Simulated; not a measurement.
# YGa2As3: from a guess to a relaxed structure, part 2 of 3

Where does this trial cell of YGa2As3 go when cell and atoms are let free?

DFT PBE, scalar-relativistic, plane waves, PAW. Earlier steps stand in the parts before.

### Step 4. Relaxing again on a mesh for the new cell

input.yaml reads:

```yaml
crystal:
  lattice:
    - [5.5151011747, -2.5e-09, 0.0]
    - [-2.7575505852, 4.776217723, 0.0]
    - [0.0, 0.0, 5.0080705243]
  atoms:
    - { symbol: "Y", position: [0.0, 0.0, 0.0] }
    - { symbol: Ga, position: [0.3333333333, 0.6666666667, 0.0] }
    - { symbol: Ga, position: [0.6666666667, 0.3333333333, 0.0] }
    - { symbol: As, position: [0.5, 0.0, 0.5] }
    - { symbol: As, position: [0.5, 0.5, 0.5] }
    - { symbol: As, position: [0.0, 0.5, 0.5] }
basis:
  ecutwfc: 420
kpoints:
  mp_grid: { grid: [12, 12, 8] }
hamiltonian:
  xc: pbe
scf:
  occupations: { method: gaussian, width: 0.1 }
output:
  forces: true
  stress: true
  eigenvalues: true
  write_density: true
  write_potential: true
  elf: true
  volumetric_format: npy
relax:
  adjacent_minimum: "off"
  f_tol: 0.01
  max_steps: 80
  cell: { stress_tol: 0.05 }
```

The run is started by

```sh
$ dft run input.yaml --threads 1 --pin off --max-ram 2048MiB --backend cpu --events-out ev --progress --plain --runs-dir out
```

The log of the run:

```text
Warning: RAYON_NUM_THREADS=1 ignored (pool sized by the plan → 1); use --threads N
Engine: dft, x86_64-unknown-linux-gnu
Pseudopotentials: kind: paw
Pseudopotential: Y, paw, valence charge 11, recommended cutoff 420 eV (normal), Y.paw
Pseudopotential: Ga, paw, valence charge 13, recommended cutoff 420 eV (normal), Ga.paw
Pseudopotential: As, paw, valence charge 15, recommended cutoff 420 eV (normal), As.paw
Functional definition: PBE
  parameter kappa = 0.804
  parameter beta = 0.06672455060314922
  exchange = pbe_x(kappa = kappa, mu = beta*pi^2/3)
  correlation = pbe_c(beta = beta)
Crystal: 6 atoms, lattice volume = 131.919 Å³
Basis set: ecut = 420 eV, 2579 PW (Γ), exchange–correlation on 80×80×72 points (8 copies of the dense FFT grid, shifted against one another)
Bands: 50, of which v1, the nominal top of the filled ones, is band 41 counted from 1 (40 counted from 0)
Symmetry: 24 space group operations
Space group: P6/mmm (ITA 191), of the structure as read, at distance tolerance 5.1e-5 Å
k-points: 95 of 1152
Non-local potential: Y, projectors of the file, l = 0: 3, l = 1: 2, l = 2: 2, l = 3: 1
Non-local potential: Ga, projectors of the file, l = 0: 2, l = 1: 2, l = 2: 3, l = 3: 1
Non-local potential: As, projectors of the file, l = 0: 2, l = 1: 2, l = 2: 3, l = 3: 1
PAW form: soft (Blöchl's): semilocal exchange-correlation on the pseudo side does not see the compensation charge
PAW one-centre angular grid: Y, 590 points (default); XC on 64 Gauss nodes
PAW one-centre angular grid: Ga, 590 points (default); XC on 64 Gauss nodes
PAW one-centre angular grid: As, 590 points (default); XC on 64 Gauss nodes
Initial density: superposition of atomic densities (neutral atoms: chi_scale 0, normalization atom), corrected by the library's trained network
Initial wavefunctions: pseudopotential atomic-orbital guess
Functional: x = pbe(κ = 0.804, μ = 0.2195149727645171), c = pbe(β = 0.06672455060314922)
SCF iter   1: F=—  HF=-25983.115133 eV  |F-HF|=—  |Δ(HF+E_count)|=         —  Δρ=2.25e-3  dr2=1.14e-2  ethr=1.77e-3  ⟨swp⟩=5.7  Hψ=16253  notcnv=0
preconditioner: auto → Kerker (q_TF=auto, 2.520 Å⁻¹)  [metal: Δε(μ)=0.006 eV  Ē_g=11.584 eV  σ=0.100 eV  W_gap=0.03  n_scr=28 (ndim 8)  ℏωp=21.4 eV  f_vac=0.003  D(μ)=5.29/eV (n_scr^D=46)]
SCF iter   2: F=—  HF=-25983.112969 eV  |F-HF|=—  |Δ(HF+E_count)|=   2.16e-3  Δρ=1.24e-3  dr2=3.17e-3  ethr=1.39e-5  ⟨swp⟩=2.3  Hψ=7345  notcnv=0
SCF iter   3: F=—  HF=-25983.113369 eV  |F-HF|=—  |Δ(HF+E_count)|=   4.00e-4  Δρ=5.95e-4  dr2=4.40e-4  ethr=3.86e-6  ⟨swp⟩=2.0  Hψ=6676  notcnv=0
SCF iter   4: F=—  HF=-25983.113188 eV  |F-HF|=—  |Δ(HF+E_count)|=   1.81e-4  Δρ=2.50e-4  dr2=1.04e-4  ethr=5.37e-7  ⟨swp⟩=2.1  Hψ=7015  notcnv=0
SCF iter   5: F=—  HF=-25983.113234 eV  |F-HF|=—  |Δ(HF+E_count)|=   4.58e-5  Δρ=1.03e-4  dr2=2.31e-5  ethr=1.27e-7  ⟨swp⟩=2.0  Hψ=8377  notcnv=0
SCF iter   6: F=—  HF=-25983.113256 eV  |F-HF|=—  |Δ(HF+E_count)|=   2.20e-5  Δρ=4.79e-5  dr2=6.13e-6  ethr=2.82e-8  ⟨swp⟩=2.0  Hψ=7801  notcnv=0
SCF iter   7: F=—  HF=-25983.113258 eV  |F-HF|=—  |Δ(HF+E_count)|=   2.18e-6  Δρ=2.36e-5  dr2=1.61e-6  ethr=7.47e-9  ⟨swp⟩=2.0  Hψ=6664  notcnv=0
SCF iter   8: F=—  HF=-25983.113258 eV  |F-HF|=—  |Δ(HF+E_count)|=   2.49e-7  Δρ=6.12e-6  dr2=1.07e-7  ethr=1.96e-9  ⟨swp⟩=2.0  Hψ=6687  notcnv=0
SCF iter   9: F=-25983.113258 eV  HF=-25983.113258 eV  |F-HF|=6.40e-10  |Δ(HF+E_count)|=   1.37e-8  Δρ=1.36e-6  dr2=3.68e-9  ethr=1.22e-10  ⟨swp⟩=10.5  Hψ=27936  notcnv=0
SCF 1 converged in 9 iterations: F = -25983.113258 eV  dr2 = 3.68e-9
relax step   1: F+E_penalty+E_count = -25983.11325784 eV  Δ(F+E_penalty+E_count) = +0.000e0 eV  max|allowed force component| = 7.401e-17 eV/Å  Δτ_max = 0.0000 Å  P = +0.260 GPa  Ω = 131.919 Å³  (9 SCF iters, dr2 threshold 1.00e-7 eV, accepted)
Crystal: 6 atoms, lattice volume = 132.579 Å³
Basis set: ecut = 420 eV, 2585 PW (Γ), exchange–correlation on 80×80×72 points (8 copies of the dense FFT grid, shifted against one another)
Initial density: handed on by an earlier stage of this run
Initial wavefunctions: those handed on with the density
iter 1 solved again at ethr=1.77e-5 eV; its pass at ethr=3.10e-3 eV (dr2=1.45e-2 eV) is discarded
SCF iter   1: F=—  HF=-25983.128328 eV  |F-HF|=—  |Δ(HF+E_count)|=         —  Δρ=1.55e-3  dr2=1.43e-2  ethr=1.77e-5  ⟨swp⟩=1.5  Hψ=21200  notcnv=0
preconditioner: auto → Kerker (q_TF=auto, 2.518 Å⁻¹)  [metal: Δε(μ)=0.010 eV  Ē_g=11.582 eV  σ=0.100 eV  W_gap=0.05  n_scr=26 (ndim 8)  ℏωp=21.4 eV  f_vac=0.005  D(μ)=4.77/eV (n_scr^D=28)]
SCF iter   2: F=—  HF=-25983.126468 eV  |F-HF|=—  |Δ(HF+E_count)|=   1.86e-3  Δρ=7.61e-4  dr2=3.18e-3  ethr=1.75e-5  ⟨swp⟩=1.0  Hψ=4754  notcnv=0
SCF iter   3: F=—  HF=-25983.125895 eV  |F-HF|=—  |Δ(HF+E_count)|=   5.73e-4  Δρ=2.74e-4  dr2=2.85e-4  ethr=3.88e-6  ⟨swp⟩=2.3  Hψ=8536  notcnv=0
SCF iter   4: F=—  HF=-25983.125831 eV  |F-HF|=—  |Δ(HF+E_count)|=   6.39e-5  Δρ=1.36e-4  dr2=5.88e-5  ethr=3.48e-7  ⟨swp⟩=2.0  Hψ=8507  notcnv=0
SCF iter   5: F=—  HF=-25983.125816 eV  |F-HF|=—  |Δ(HF+E_count)|=   1.53e-5  Δρ=5.17e-5  dr2=6.30e-6  ethr=7.17e-8  ⟨swp⟩=2.0  Hψ=6832  notcnv=0
SCF iter   6: F=—  HF=-25983.125815 eV  |F-HF|=—  |Δ(HF+E_count)|=   1.05e-6  Δρ=2.98e-5  dr2=2.06e-6  ethr=7.68e-9  ⟨swp⟩=2.1  Hψ=7056  notcnv=0
SCF iter   7: F=-25983.125814 eV  HF=-25983.125814 eV  |F-HF|=4.39e-9  |Δ(HF+E_count)|=   3.38e-7  Δρ=1.14e-5  dr2=3.73e-7  ethr=7.32e-10  ⟨swp⟩=6.2  Hψ=31834  notcnv=0
SCF 2 converged in 7 iterations: F = -25983.125814 eV  dr2 = 3.73e-7
relax step   2: F+E_penalty+E_count = -25983.12581427 eV  Δ(F+E_penalty+E_count) = -1.256e-2 eV  max|allowed force component| = 2.560e-16 eV/Å  Δτ_max = 0.0000 Å  P = -0.139 GPa  Ω = 132.579 Å³  energy of the carried Pulay correction = -8.069e-5 eV  (7 SCF iters, dr2 threshold 6.00e-7 eV, accepted)
Crystal: 6 atoms, lattice volume = 130.153 Å³
Basis set: ecut = 420 eV, 2571 PW (Γ), exchange–correlation on 80×80×72 points (8 copies of the dense FFT grid, shifted against one another)
iter 1 solved again at ethr=3.10e-5 eV; its pass at ethr=3.10e-3 eV (dr2=2.54e-2 eV) is discarded
SCF iter   1: F=—  HF=-25983.187913 eV  |F-HF|=—  |Δ(HF+E_count)|=         —  Δρ=2.82e-3  dr2=2.56e-2  ethr=3.10e-5  ⟨swp⟩=1.3  Hψ=26352  notcnv=0
preconditioner: auto → Kerker (q_TF=auto, 2.526 Å⁻¹)  [metal: Δε(μ)=0.023 eV  Ē_g=11.615 eV  σ=0.100 eV  W_gap=0.13  n_scr=26 (ndim 8)  ℏωp=21.6 eV  f_vac=0.001  D(μ)=3.45/eV (n_scr^D=20)]
SCF iter   2: F=—  HF=-25983.184402 eV  |F-HF|=—  |Δ(HF+E_count)|=   3.51e-3  Δρ=1.68e-3  dr2=9.33e-3  ethr=3.10e-5  ⟨swp⟩=1.4  Hψ=4801  notcnv=0
SCF iter   3: F=—  HF=-25983.182549 eV  |F-HF|=—  |Δ(HF+E_count)|=   1.85e-3  Δρ=4.72e-4  dr2=6.88e-4  ethr=1.14e-5  ⟨swp⟩=2.5  Hψ=6973  notcnv=0
SCF iter   4: F=—  HF=-25983.182381 eV  |F-HF|=—  |Δ(HF+E_count)|=   1.68e-4  Δρ=2.34e-4  dr2=1.56e-4  ethr=8.38e-7  ⟨swp⟩=2.0  Hψ=8549  notcnv=0
SCF iter   5: F=—  HF=-25983.182303 eV  |F-HF|=—  |Δ(HF+E_count)|=   7.80e-5  Δρ=1.03e-4  dr2=2.53e-5  ethr=1.90e-7  ⟨swp⟩=2.1  Hψ=7058  notcnv=0
SCF iter   6: F=—  HF=-25983.182302 eV  |F-HF|=—  |Δ(HF+E_count)|=   8.00e-7  Δρ=5.87e-5  dr2=6.77e-6  ethr=3.08e-8  ⟨swp⟩=2.2  Hψ=7529  notcnv=0
SCF iter   7: F=—  HF=-25983.182303 eV  |F-HF|=—  |Δ(HF+E_count)|=   8.37e-7  Δρ=1.95e-5  dr2=6.72e-7  ethr=8.26e-9  ⟨swp⟩=2.2  Hψ=8832  notcnv=0
SCF iter   8: F=-25983.182303 eV  HF=-25983.182303 eV  |F-HF|=3.23e-8  |Δ(HF+E_count)|=   8.71e-8  Δρ=6.39e-6  dr2=9.97e-8  ethr=7.32e-10  ⟨swp⟩=11.4  Hψ=39346  notcnv=0
SCF 3 converged in 8 iterations: F = -25983.182303 eV  dr2 = 9.97e-8
relax step   3: F+E_penalty+E_count = -25983.18230287 eV  Δ(F+E_penalty+E_count) = -5.649e-2 eV  max|allowed force component| = 8.943e-17 eV/Å  Δτ_max = 0.0000 Å  P = +0.276 GPa  Ω = 130.153 Å³  energy of the carried Pulay correction = +3.864e-4 eV  (8 SCF iters, dr2 threshold 6.00e-7 eV, accepted)
[... 13 lines left out ...]
relax step   4: F+E_penalty+E_count = -25983.19626092 eV  Δ(F+E_penalty+E_count) = -1.396e-2 eV  max|allowed force component| = 1.110e-16 eV/Å  Δτ_max = 0.0000 Å  P = +1.305 GPa  Ω = 128.017 Å³  energy of the carried Pulay correction = +8.239e-4 eV  (7 SCF iters, dr2 threshold 6.00e-7 eV, accepted)
[... 12 lines left out ...]
relax step   5: F+E_penalty+E_count = -25983.21648005 eV  Δ(F+E_penalty+E_count) = -2.022e-2 eV  max|allowed force component| = 3.392e-17 eV/Å  Δτ_max = 0.0000 Å  P = -0.289 GPa  Ω = 130.929 Å³  energy of the carried Pulay correction = +3.078e-4 eV  (7 SCF iters, dr2 threshold 6.00e-7 eV, accepted)
[... 11 lines left out ...]
relax step   6: F+E_penalty+E_count = -25983.21927299 eV  Δ(F+E_penalty+E_count) = -2.793e-3 eV  max|allowed force component| = 1.480e-16 eV/Å  Δτ_max = 0.0000 Å  P = +0.103 GPa  Ω = 130.165 Å³  energy of the carried Pulay correction = +4.506e-4 eV  (6 SCF iters, dr2 threshold 6.00e-7 eV, accepted)
[... 9 lines left out ...]
relax step   7: F+E_penalty+E_count = -25983.21989849 eV  Δ(F+E_penalty+E_count) = -6.255e-4 eV  max|allowed force component| = 1.665e-16 eV/Å  Δτ_max = 0.0000 Å  P = -0.009 GPa  Ω = 130.368 Å³  energy of the carried Pulay correction = +4.112e-4 eV  (5 SCF iters, dr2 threshold 4.10e-7 eV, accepted)
Basis set: ecut = 420 eV, 2583 PW (Γ), exchange–correlation on 80×80×64 points (8 copies of the dense FFT grid, shifted against one another)
Initial wavefunctions: pseudopotential atomic-orbital guess (no wavefunctions were taken with the density)
iter 1 solved again at ethr=1.31e-7 eV; its pass at ethr=3.10e-3 eV (dr2=1.08e-4 eV) is discarded
SCF iter   1: F=—  HF=-25983.218348 eV  |F-HF|=—  |Δ(HF+E_count)|=         —  Δρ=4.25e-4  dr2=6.33e-6  ethr=1.31e-7  ⟨swp⟩=3.0  Hψ=26880  notcnv=0
preconditioner: auto → Kerker (q_TF=auto, 2.525 Å⁻¹)  [metal: Δε(μ)=0.031 eV  Ē_g=11.668 eV  σ=0.100 eV  W_gap=0.17  n_scr=26 (ndim 8)  ℏωp=21.6 eV  f_vac=0.000  D(μ)=2.71/eV (n_scr^D=20)]
SCF iter   2: F=—  HF=-25983.219371 eV  |F-HF|=—  |Δ(HF+E_count)|=   1.02e-3  Δρ=2.17e-4  dr2=1.86e-6  ethr=7.72e-9  ⟨swp⟩=2.0  Hψ=6825  notcnv=0
SCF iter   3: F=—  HF=-25983.219722 eV  |F-HF|=—  |Δ(HF+E_count)|=   3.51e-4  Δρ=2.25e-5  dr2=5.77e-8  ethr=2.27e-9  ⟨swp⟩=2.0  Hψ=7005  notcnv=0
SCF iter   4: F=—  HF=-25983.219725 eV  |F-HF|=—  |Δ(HF+E_count)|=   3.40e-6  Δρ=3.43e-6  dr2=1.56e-8  ethr=7.04e-11  ⟨swp⟩=2.1  Hψ=8040  notcnv=0
SCF iter   5: F=—  HF=-25983.219725 eV  |F-HF|=—  |Δ(HF+E_count)|=   2.07e-8  Δρ=1.66e-6  dr2=5.62e-9  ethr=1.90e-11  ⟨swp⟩=2.1  Hψ=6389  notcnv=0
SCF iter   6: F=—  HF=-25983.219725 eV  |F-HF|=—  |Δ(HF+E_count)|=   5.71e-9  Δρ=5.88e-7  dr2=1.07e-9  ethr=6.86e-12  ⟨swp⟩=2.0  Hψ=8198  notcnv=0
SCF iter   7: F=—  HF=-25983.219725 eV  |F-HF|=—  |Δ(HF+E_count)|=  8.37e-11  Δρ=2.53e-7  dr2=2.08e-10  ethr=1.30e-12  ⟨swp⟩=2.0  Hψ=8466  notcnv=0
SCF iter   8: F=-25983.219725 eV  HF=-25983.219725 eV  |F-HF|=5.46e-11  |Δ(HF+E_count)|=  3.64e-11  Δρ=1.49e-7  dr2=3.78e-11  ethr=1.00e-12  ⟨swp⟩=5.0  Hψ=19902  notcnv=0
SCF 8 converged in 8 iterations: F = -25983.219725 eV  dr2 = 3.78e-11
relax step   8: F+E_penalty+E_count = -25983.21972534 eV  Δ(F+E_penalty+E_count) = +1.732e-4 eV  max|allowed force component| = 1.665e-16 eV/Å  Δτ_max = 0.0000 Å  P = -0.007 GPa  Ω = 130.368 Å³  stress off target by 2.69e-2 GPa  SCF on the basis re-selected at this cell (its energy is not comparable with the rows above)  (8 SCF iters)
basis re-selected at this cell: Δ(F+E_penalty+E_count) = +1.732e-4 eV, ΔP = +0.002 GPa vs the last step (what re-selecting the basis moved, of the pressure what is left beyond the Pulay correction that the steps carried, after the strain that the cell walked since its last selection, with what the two solves' SCF thresholds leave and, on support functions, any second-order correction that the steps lacked; it is no measure of the basis error at this ecutwfc). The dense FFT grid was sized anew with the basis: this SCF ran on 40×40×32 points, the steps before it on 40×40×36, so part of this shift can come from that change (see relax.cell in the input reference). This SCF's stress stands 2.69e-2 GPa from its target on what of the cell is left free (relax.cell.stress_tol is 5.00e-2 GPa) and its largest allowed force component is 1.67e-16 eV/Å (relax.f_tol is 1.00e-2 eV/Å): within both
SCF converged after 8 iterations
Free energy (F): -25983.219725 eV
Harris-Foulkes:  -25983.219725 eV  (|F-HF|=5.46e-11)
Internal energy: -25983.206159 eV  (E = F + TS)
E sigma→0 (E₀):  -25983.212942 eV
Entropy (-TS):   -0.013567 eV (-2.261 meV/atom)
Fermi energy:    10.943255 eV
--- Per-component energies (eV) ---
  E_band       = -848.197594
  E_kinetic    = 840.075823
  E_local      = -9745.255860  (includes V_loc(G=0)·N_el)
  E_nonlocal   = -1119.317172
  E_hartree    = 4946.017344
  E_xc         = -550.651907
  E_vxc        = -554.040492  (∫ρ·V_xc dr)
  E_paw        = -12297.823111  (= ΣΔE_a)
  E_vpaw       = -161.694084  (= ΣTr[D̂ρ^β])
  E_aug_tail   = -0.000159  (compensation charges beyond the density's cutoff)
  E_ewald      = -8056.251116
  E_smearing   = -0.013567  (= −TS)
  E_closure    = 0.000000  (closes the sum)
  Σ components = -25983.219725   (vs F -25983.219725, Δ=0.00e0)
--- Forces (eV/Å), atoms counted from 1 ---
  atom   1  Y      0.00000000     0.00000000     0.00000000
  atom   2  Ga    -0.00000000     0.00000000    -0.00000000
  atom   3  Ga     0.00000000    -0.00000000     0.00000000
  atom   4  As     0.00000000     0.00000000     0.00000000
  atom   5  As     0.00000000     0.00000000     0.00000000
  atom   6  As     0.00000000     0.00000000     0.00000000
  max |Σ_I F_I| component: 1.85e-17 eV/Å
--- Stress (GPa, compression-positive) ---
        0.003591       0.000000      -0.000000
        0.000000       0.003591       0.000000
       -0.000000       0.000000      -0.026863
  P = ⅓ Tr σ = -0.0066 GPa (-0.066 kbar)
--- Band table (eV; the first three rows and the last of 95) ---
  k-point 0: bands = ["-33.0672", "-25.2731", "-25.2540", "-25.2540", "-25.2421", "-25.2225", "-25.2225", "-25.2157", "-25.2157", "-25.1906", "-25.1898", "-25.1837", "-25.1837", "-25.1783", "-25.1783", "-25.1765", "-13.0561", "-12.9751", "-12.9751", "-4.1061", "-3.9921", "-3.9921", "-3.9817", "-3.9569", "-3.9569", "-3.9474", "-3.9474", "-3.9204", "-3.9204", "-2.8561", "1.0714", "1.0714", "3.3055", "5.5911", "5.8557", "6.6079", "6.6079", "10.1370", "10.2189", "10.2189", "10.2948", "10.2970", "10.2970", "11.8257", "11.9714", "11.9714", "13.8852", "14.0250", "14.2104", "14.2104"]
  k-point 1: bands = ["-33.0671", "-25.2731", "-25.2540", "-25.2540", "-25.2421", "-25.2225", "-25.2225", "-25.2157", "-25.2157", "-25.1906", "-25.1898", "-25.1837", "-25.1837", "-25.1783", "-25.1783", "-25.1765", "-13.0591", "-12.9747", "-12.9747", "-4.0888", "-3.9971", "-3.9971", "-3.9773", "-3.9561", "-3.9561", "-3.9486", "-3.9486", "-3.9202", "-3.9202", "-2.8133", "1.1243", "1.1243", "3.3874", "4.2099", "6.6238", "6.6238", "7.4688", "8.9745", "8.9745", "9.1582", "10.4837", "11.6038", "11.6038", "11.8885", "11.8885", "13.0322", "13.9091", "14.0502", "14.2240", "14.2240"]
  k-point 2: bands = ["-33.0669", "-25.2730", "-25.2540", "-25.2540", "-25.2422", "-25.2225", "-25.2225", "-25.2157", "-25.2157", "-25.1905", "-25.1898", "-25.1838", "-25.1838", "-25.1782", "-25.1782", "-25.1765", "-13.0665", "-12.9739", "-12.9739", "-4.0491", "-4.0083", "-4.0083", "-3.9668", "-3.9547", "-3.9547", "-3.9514", "-3.9514", "-3.9197", "-3.9197", "-2.6949", "1.2598", "1.2598", "3.0022", "3.6196", "6.6624", "6.6624", "7.8905", "7.9146", "7.9146", "9.3531", "11.0600", "11.7353", "11.7353", "12.7277", "12.7277", "13.9517", "13.9517", "13.9635", "14.1129", "14.9798"]
  k-point 94: bands = ["-33.0666", "-25.2508", "-25.2508", "-25.2431", "-25.2321", "-25.2321", "-25.2246", "-25.2216", "-25.2153", "-25.2153", "-25.1847", "-25.1844", "-25.1844", "-25.1804", "-25.1804", "-25.1801", "-13.0759", "-12.9752", "-12.9752", "-4.0333", "-4.0005", "-4.0005", "-3.9869", "-3.9839", "-3.9839", "-3.9483", "-3.9293", "-3.9293", "-3.8883", "-1.1927", "-1.1927", "1.1451", "3.3524", "3.3524", "6.4117", "7.4769", "7.4769", "8.0060", "10.4133", "10.4133", "11.0661", "11.0661", "12.2572", "12.4482", "13.0987", "13.0987", "13.1758", "13.2579", "13.2579", "15.0778"]
--- Relaxed structure (7 steps of the walk, 7 accepted, 1 SCFs on fresh bases) ---
  F+E_penalty+E_count = -25983.21972534 eV   max|allowed force component| = 1.665e-16 eV/Å   (the final SCF, on the basis selected at the relaxed cell)
  cell:  # Å, volume = 130.3684 Å³
    - [5.719986426749828, -2.5838544712127785e-9, 8.415670826391529e-33]
    - [-2.85999321113723, 4.9536535561594555, -4.3697114136200415e-33]
    - [8.84195616249674e-33, -2.328908096371909e-34, 4.600994737529044]
  atoms:
    - { symbol: Y, position: [-5.0673160093765535e-34, -5.581560682118628e-34, -5.150278563681895e-36] }
    - { symbol: Ga, position: [0.3333333333333332, 0.6666666666666665, 1.8167589377387332e-33] }
    - { symbol: Ga, position: [0.6666666666666667, 0.33333333333333326, -1.742072074565097e-33] }
    - { symbol: As, position: [0.5, 2.3506973495777314e-35, 0.49999999999999994] }
    - { symbol: As, position: [0.4999999999999999, 0.4999999999999999, 0.49999999999999994] }
    - { symbol: As, position: [-2.7755575615628914e-17, 0.4999999999999999, 0.49999999999999994] }
```

Wall time 5.8 min (1 thread of Intel Xeon Platinum 8259CL at 2.50GHz (Skylake/Cascade Lake), shared host); peak memory 0.8 GiB.

Step by step:

```
step  E - E(step 1) (eV/cell)  largest force component (eV/Å)  pressure (GPa)  volume (Å³)
   1                   0.0000                          0.0000            0.26       131.92
   2                  -0.0126                          0.0000           -0.14       132.58
   3                  -0.0690                          0.0000            0.28       130.15
   4                  -0.0830                          0.0000            1.31       128.02
   5                  -0.1032                          0.0000           -0.29       130.93
   6                  -0.1060                          0.0000            0.10       130.16
   7                  -0.1066                          0.0000           -0.01       130.37
   8                  -0.1065                          0.0000           -0.01       130.37
```

Step 1 is the start. Step 8 repeats the geometry before it on a plane-wave basis chosen anew for that cell, so its energy need not be comparable with the rows above.

|  | before | after | change |
| --- | --- | --- | --- |
| a (Å) | 5.515 | 5.720 | +3.7 % |
| b (Å) | 5.515 | 5.720 | +3.7 % |
| c (Å) | 5.008 | 4.601 | -8.1 % |
| volume (Å³/atom) | 21.99 | 21.73 | -1.2 % |
| shortest distance (Å) | 2.758 | 2.832 | +2.7 % |
| space group (0.01 Å) | P6/mmm | P6/mmm | same |

Forces and stress were held to the start's 24 operations: a distortion of lower symmetry was not tested.

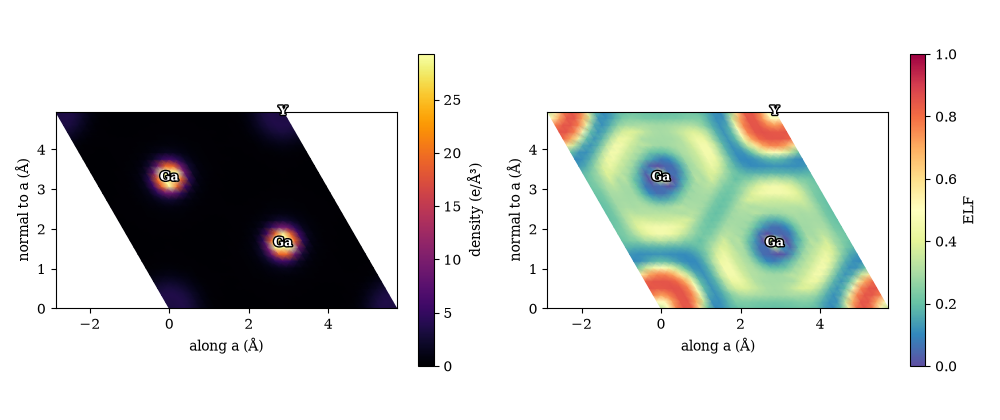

Density (left) and ELF (right) in a lattice plane of the grid's cell (edges 5.72 and 5.72 Å, at 0.000 of the third edge), which holds Y and Ga. Only atoms in the plane are labelled; the density scale stops at 29.28 e/Å³. Both are smooth fields of the valence electrons: close to the nuclei they are not physical.

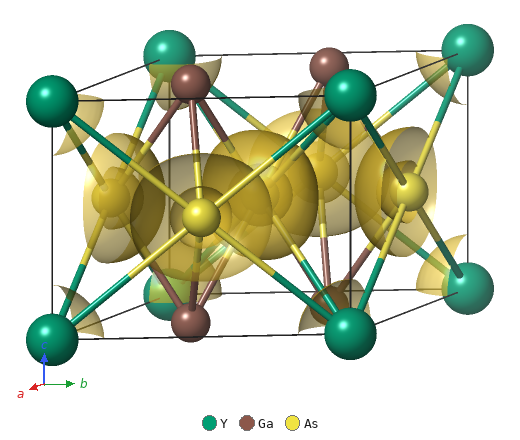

Surface of ELF = 0.54, drawn in one cell.

Outside the cores ELF peaks at 0.68 beside As, off the lines to its neighbours, 0.9 Å from As; 0.60 in the shell around As, 0.9 Å from As; 0.46 beside Ga, off the lines to its neighbours, 1.3 Å from Ga.

[end of part 2 of 3]
